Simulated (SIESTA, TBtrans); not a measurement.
# 1,4-benzenediamine between adatoms on two Au(111) faces, 3 x 3 cell: electron transport

Which level of theory is enough for the transmission of 1,4-benzenediamine between adatoms on two Au(111) faces, 3 x 3 cell? The current runs along the third cell vector; the first and last atoms are layers of the leads.

Program: SIESTA 5.4.2 and TBtrans 5.4.2. Level of theory: PBE, numerical atomic orbitals (DZP), PseudoDojo norm-conserving files converted to PSML; other levels are named step by step, in the first sound run; inputs show where later runs differ. Results are calculated unless marked as measured.

### 1. Set-up

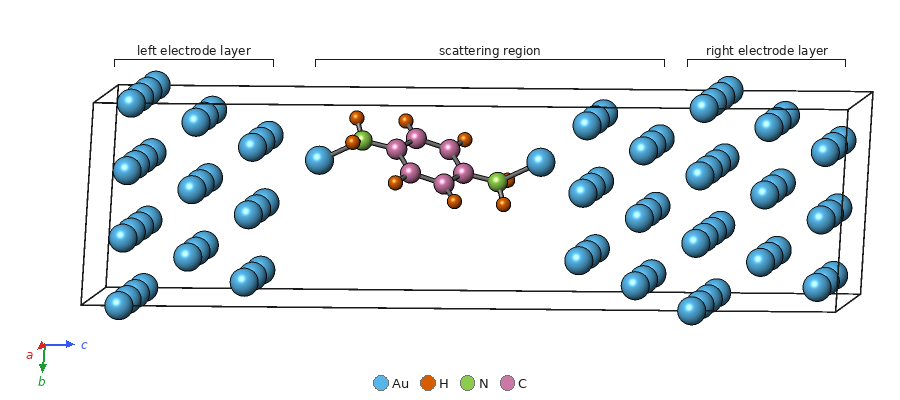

The starting structure, seen from the side, with the c axis across the page (gold blue, hydrogen orange, nitrogen green, carbon pink). Some periodic images of atoms are drawn too.

The cell holds 90 atoms: 74 Au, 8 H, 2 N and 6 C. Its edges and angles: a = 8.846 Å, b = 8.846 Å, c = 29.981 Å, α = 90.0°, β = 90.0°, γ = 60.0°. Regions: left electrode layer, 27 atoms (27 Au); scattering region, 36 atoms (20 Au, 8 H, 2 N and 6 C); right electrode layer, 27 atoms (27 Au). The structure's axis is c.

Coordinates:

```xyz
90
Lattice="8.8459 0.0000 0.0000 4.4230 7.6608 0.0000 0.0000 0.0000 29.9807" Properties=species:S:1:pos:R:3 pbc="T T T"
Au    0.0000    0.0000    1.2038
Au    1.4743    2.5536    1.2038
Au    2.9486    5.1072    1.2038
Au    2.9486    0.0000    1.2038
Au    4.4230    2.5536    1.2038
Au    5.8973    5.1072    1.2038
Au    5.8973    0.0000    1.2038
Au    7.3716    2.5536    1.2038
Au    8.8459    5.1072    1.2038
Au    1.4743    0.8512    3.6113
Au    2.9486    3.4048    3.6113
Au    4.4230    5.9584    3.6113
Au    4.4230    0.8512    3.6113
Au    5.8973    3.4048    3.6113
Au    7.3716    5.9584    3.6113
Au    7.3716    0.8512    3.6113
Au    8.8459    3.4048    3.6113
Au   10.3202    5.9584    3.6113
Au    2.9486    1.7024    6.0189
Au    4.4230    4.2560    6.0189
Au    5.8973    6.8096    6.0189
Au    5.8973    1.7024    6.0189
Au    7.3716    4.2560    6.0189
Au    8.8459    6.8096    6.0189
Au    8.8459    1.7024    6.0189
Au   10.3202    4.2560    6.0189
Au   11.7945    6.8096    6.0189
Au    4.4230    2.5536    8.1857
H     4.4227    0.8679    9.6700
H     5.8829    1.7110    9.6700
N     4.9066    1.7159    9.9476
C     4.7044    2.0661   11.2871
H     6.5016    3.2509   11.4363
H     2.7798    1.1021   11.4363
C     5.5906    2.9289   11.9326
C     3.5141    1.7301   11.9326
C     5.3318    3.3771   13.2330
C     3.2553    2.1782   13.2330
H     6.0661    4.0051   13.7294
H     2.3443    1.8563   13.7294
C     4.1415    3.0411   13.8785
N     3.9393    3.3913   15.2180
H     4.4232    4.2393   15.4956
H     2.9630    3.3962   15.4956
Au    4.4230    2.5536   16.9800
Au    1.4743    0.8512   19.1468
Au    2.9486    3.4048   19.1468
Au    4.4230    5.9584   19.1468
Au    4.4230    0.8512   19.1468
Au    5.8973    3.4048   19.1468
Au    7.3716    5.9584   19.1468
Au    7.3716    0.8512   19.1468
Au    8.8459    3.4048   19.1468
Au   10.3202    5.9584   19.1468
Au    2.9486    1.7024   21.5543
Au    4.4230    4.2560   21.5543
Au    5.8973    6.8096   21.5543
Au    5.8973    1.7024   21.5543
Au    7.3716    4.2560   21.5543
Au    8.8459    6.8096   21.5543
Au    8.8459    1.7024   21.5543
Au   10.3202    4.2560   21.5543
Au   11.7945    6.8096   21.5543
Au    0.0000    0.0000   23.9619
Au    1.4743    2.5536   23.9619
Au    2.9486    5.1072   23.9619
Au    2.9486    0.0000   23.9619
Au    4.4230    2.5536   23.9619
Au    5.8973    5.1072   23.9619
Au    5.8973    0.0000   23.9619
Au    7.3716    2.5536   23.9619
Au    8.8459    5.1072   23.9619
Au    1.4743    0.8512   26.3694
Au    2.9486    3.4048   26.3694
Au    4.4230    5.9584   26.3694
Au    4.4230    0.8512   26.3694
Au    5.8973    3.4048   26.3694
Au    7.3716    5.9584   26.3694
Au    7.3716    0.8512   26.3694
Au    8.8459    3.4048   26.3694
Au   10.3202    5.9584   26.3694
Au    2.9486    1.7024   28.7770
Au    4.4230    4.2560   28.7770
Au    5.8973    6.8096   28.7770
Au    5.8973    1.7024   28.7770
Au    7.3716    4.2560   28.7770
Au    8.8459    6.8096   28.7770
Au    8.8459    1.7024   28.7770
Au   10.3202    4.2560   28.7770
Au   11.7945    6.8096   28.7770
```

### 2. One principal layer of the lead

First the electrode alone: a periodic run of one principal layer, saved for the self-energies. Its Fermi level is the reference for all that follows.

The input, ELEC.fdf:

```
SystemLabel ELEC
NumberOfAtoms 27
NumberOfSpecies 4
%block ChemicalSpeciesLabel
  1 79 Au
  2 1 H
  3 7 N
  4 6 C
%endblock ChemicalSpeciesLabel
LatticeConstant 1.0 Ang
%block LatticeVectors
  8.845906 0.000000 0.000000
  4.422953 7.660779 0.000000
  0.000000 0.000000 7.222652
%endblock LatticeVectors
AtomicCoordinatesFormat Ang
%block AtomicCoordinatesAndAtomicSpecies
  0.000000 0.000000 1.203775 1
  1.474318 2.553593 1.203775 1
  2.948635 5.107186 1.203775 1
  2.948635 0.000000 1.203775 1
  4.422953 2.553593 1.203775 1
  5.897271 5.107186 1.203775 1
  5.897271 0.000000 1.203775 1
  7.371588 2.553593 1.203775 1
  8.845906 5.107186 1.203775 1
  1.474318 0.851198 3.611326 1
  2.948635 3.404791 3.611326 1
  4.422953 5.958384 3.611326 1
  4.422953 0.851198 3.611326 1
  5.897271 3.404791 3.611326 1
  7.371588 5.958384 3.611326 1
  7.371588 0.851198 3.611326 1
  8.845906 3.404791 3.611326 1
  10.320223 5.958384 3.611326 1
  2.948635 1.702395 6.018877 1
  4.422953 4.255988 6.018877 1
  5.897271 6.809581 6.018877 1
  5.897271 1.702395 6.018877 1
  7.371588 4.255988 6.018877 1
  8.845906 6.809581 6.018877 1
  8.845906 1.702395 6.018877 1
  10.320223 4.255988 6.018877 1
  11.794541 6.809581 6.018877 1
%endblock AtomicCoordinatesAndAtomicSpecies
XC.Functional GGA
XC.Authors PBE
PAO.BasisSize DZP
PAO.EnergyShift 0.01 Ry
PAO.SplitNorm 0.15
Mesh.Cutoff 300 Ry
ElectronicTemperature 300 K
Spin non-polarized
MaxSCFIterations 200
SCF.MustConverge true
SCF.DM.Tolerance 0.0001
SCF.H.Tolerance 0.001 eV
SCF.Mixer.Method Pulay
SCF.Mixer.Weight 0.05
SCF.Mixer.History 10
WriteMullikenPop 1
%block kgrid.MonkhorstPack
  4 0 0 0.0
  0 4 0 0.0
  0 0 14 0.0
%endblock kgrid.MonkhorstPack
Diag.ParallelOverK true
TS.HS.Save true
TS.DE.Save true
```

Started as:

```console
$ OMP_NUM_THREADS=1 mpirun -n 4 siesta ELEC.fdf > dzp.lead.out
```

The program printed:

```text
[set-up: chosen lines alone; mixer, timer, moment and ruler lines and repeats of a warning are left out throughout]
                           *  WELCOME TO SIESTA  *
reinit: Reading from file ELEC.fdf
reinit: System Label: ELEC
Semicore shell(s) with  8 electrons included in the valence for Au
%block PAO.Basis                 # Define Basis set
# WARNING: This information might be incomplete!
Au                    5                    # Species label, number of l-shells
 n=5   0   1                         # n, l, Nzeta
   2.437
   1.000
 n=6   0   2                         # n, l, Nzeta
   6.130      4.444
   1.000      1.000
 n=5   1   1                         # n, l, Nzeta
   2.867
   1.000
 n=6   1   1                         # n, l, Nzeta
   6.130
   1.000
 n=5   2   2                         # n, l, Nzeta
   4.668      3.122
   1.000      1.000
H                     1                    # Species label, number of l-shells
 n=1   0   2 P   1                   # n, l, Nzeta, Polarization, NzetaPol
   5.233      3.529
   1.000      1.000
N                     2                    # Species label, number of l-shells
 n=2   0   2                         # n, l, Nzeta
   3.944      2.617
   1.000      1.000
 n=2   1   2 P   1                   # n, l, Nzeta, Polarization, NzetaPol
   4.781      3.167
   1.000      1.000
C                     2                    # Species label, number of l-shells
 n=2   0   2                         # n, l, Nzeta
   4.484      3.048
   1.000      1.000
 n=2   1   2 P   1                   # n, l, Nzeta, Polarization, NzetaPol
   5.436      3.692
   1.000      1.000
%endblock PAO.Basis
siesta: System type = bulk
initatomlists: Number of atoms, orbitals, and projectors:     27   513   675
redata: Spin configuration                          = none
redata: Mesh Cutoff                                 =   300.0000 Ry
redata: Max. number of SCF Iter                     =      200
Total number of electrons:   513.000000
siesta: k-grid: Number of k-points = 124
Attempting to read DM from file... Failed...
InitMesh: MESH = 80 x 80 x 80 = 512000
InitMesh: Mesh cutoff (required, used) =   300.000   301.395 Ry
[...]
iscf     Eharris(eV)        E_KS(eV)     FreeEng(eV)     dDmax    Ef(eV) dHmax(eV)
   scf:    1  -108627.005085  -108759.407909  -108759.448964  1.796324  0.653290 11.994354
   scf:    2  -108798.777836  -108779.452378  -108779.488144  0.102115  0.378191 10.612743
   scf:    3  -108880.735139  -108849.945371  -108849.964465  0.660068 -1.448376  0.142286
   scf:    4  -108849.634711  -108849.823436  -108849.842462  0.023311 -1.532359  0.323848
   scf:    5  -108850.010333  -108849.955960  -108849.975327  0.023031 -1.576852  0.017772
   scf:    6  -108849.952146  -108849.954260  -108849.973635  0.001947 -1.564589  0.047842
   scf:    7  -108849.957882  -108849.956253  -108849.975537  0.001714 -1.565677  0.022636
   scf:    8  -108849.956871  -108849.956821  -108849.976017  0.002045 -1.568206  0.010495
mix: Pulay -- inversion failed, > SVD [rank/size] 3 / 7
   scf:    9  -108849.956893  -108849.956868  -108849.976076  0.000442 -1.566187  0.001778
   scf:   10  -108849.956864  -108849.956866  -108849.976079  0.000090 -1.566223  0.000473
SCF Convergence by DM+H criterion
max |DM_out - DM_in|         :     0.0000899296
max |H_out - H_in|      (eV) :     0.0004730190
SCF cycle converged after 10 iterations
[...]
siesta: E_KS(eV) =          -108849.9569
[...]
Max    0.017453    constrained
[...]
siesta: Final energy (eV):
siesta:  Band Struct. =  -16898.982549
siesta:       Kinetic =   31191.780470
siesta:       Hartree =   19979.681488
siesta:         Edftu =       0.000000
siesta:       Eso     =       0.000000
siesta:    Ext. field =       0.000000
siesta:         Exch. =  -18010.371969
siesta:         Corr. =   -1113.691169
siesta:     Bulk bias =       0.000000
siesta:   Exch.-corr. =  -19124.063138
siesta:  Ion-electron =  -74327.798215
siesta:       Ion-ion =  -66569.557471
siesta:       Ekinion =       0.000000
siesta: D3 dispersion =       0.000000
siesta:         Total = -108849.956866
siesta:         Fermi =      -1.566223
[...]
WARNING: BASIS_ENTHALPY and BASIS_HARRIS_ENTHALPY files are deprecated. They will be removed in future releases.
[...]
Mulliken Atomic Populations:
Atom #   charge [q] valence [e]  Species
     1    -0.000243   19.000243  Au
     2     0.000006   18.999994  Au
     3     0.000006   18.999994  Au
     4     0.000006   18.999994  Au
     5     0.000020   18.999980  Au
     6     0.000006   18.999994  Au
     7     0.000006   18.999994  Au
     8     0.000006   18.999994  Au
     9    -0.000070   19.000070  Au
    10     0.000094   18.999906  Au
    11     0.000011   18.999989  Au
    12     0.000094   18.999906  Au
    13     0.000011   18.999989  Au
    14     0.000011   18.999989  Au
    15     0.000065   18.999935  Au
    16     0.000094   18.999906  Au
    17     0.000065   18.999935  Au
    18     0.000065   18.999935  Au
    19    -0.000007   19.000007  Au
    20    -0.000007   19.000007  Au
    21    -0.000100   19.000100  Au
    22    -0.000007   19.000007  Au
    23     0.000023   18.999977  Au
    24     0.000023   18.999977  Au
    25    -0.000100   19.000100  Au
    26     0.000022   18.999978  Au
    27    -0.000100   19.000100  Au
--------------------
 Total     0.000000
[...]
Job completed
Job completed
```

Wall time 3.3 min (4 MPI ranks of Arm Neoverse V1, shared host); peak memory 1.1 GiB.

This step gave:

| Quantity | Value |
| --- | --- |
| free energy | -108849.9761 eV |
| Fermi energy | -1.566 eV |
| orbitals | 513 |
| largest coupling past the next principal layer | 0 eV |

SIESTA lists orbital radii in bohr. The longest on the lead's atoms, 6.13 bohr, is 3.24 Å, so two such orbitals overlap up to 6.49 Å; the nearest atoms of layers two apart are 9.78 Å apart. The projectors of the pseudopotentials let the Hamiltonian reach a little farther than the overlap.

The open system couples each principal layer to its neighbours alone. The stored Hamiltonian has no element past the next layer.

(Continued in part 2 of 3.)

[Logs are printed without paths, hosts, clocks, repeated set-up lines and the standing remarks that a program may print on its own settings, such as how far it seeks lower states.]

[Hosts, paths, dates, database ids (printed as entryN), source tags and the programs' standing remarks are cut or masked in the printed files.]

[The hand estimate by Mott's formula is printed only where it lies within 25 % of the full integral.]
